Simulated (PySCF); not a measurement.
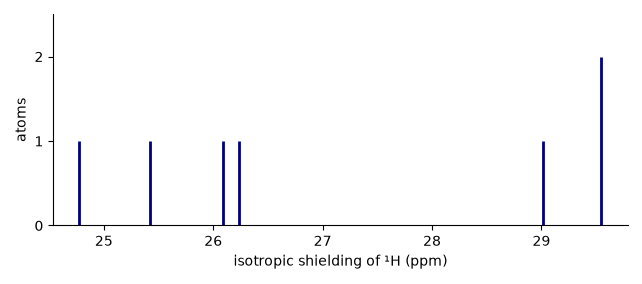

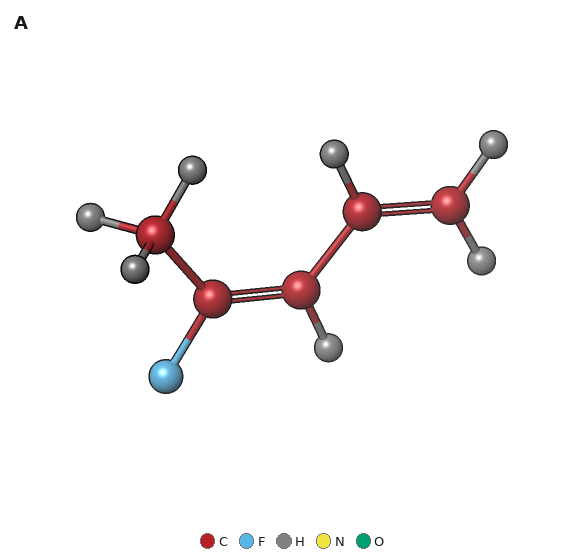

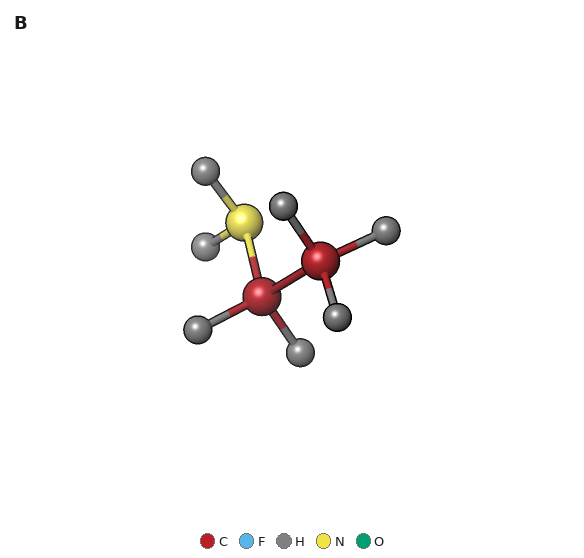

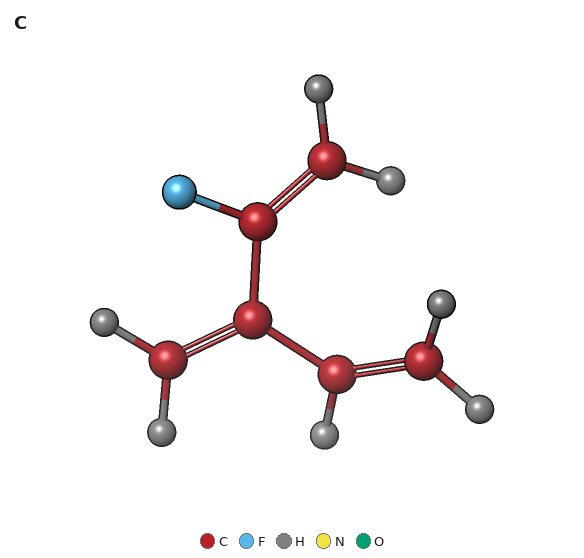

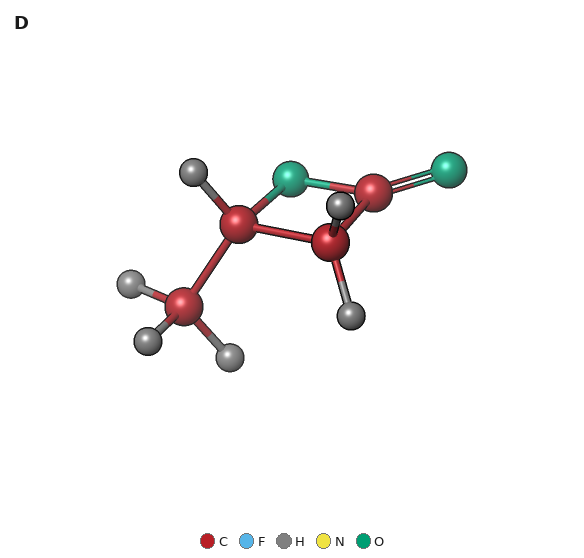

The sticks are computed shieldings of one of the molecules, for one fixed geometry (PBE0-D3(BJ)/def2-SVP) with near-equal lines merged to their mean. Low shielding means a high chemical shift. Method: GIAO B97-2/pcSseg-2 NMR shielding, non-relativistic, gas phase (PySCF 2.14.0).

**Match the spectrum to a structure.**

A, `C=C/C=C(\C)F`. Its 7 H atoms give lines at 24.78, 25.42, 26.08, 26.23, 29.02, 29.55 (2 atoms) ppm.

Timing: 4 timed runs behind this (B97-2/pcSseg-2 NMR shielding; inputs of 10 to 14 atoms) took 12 to 48 s of wall time each, on one thread (processor not recorded).
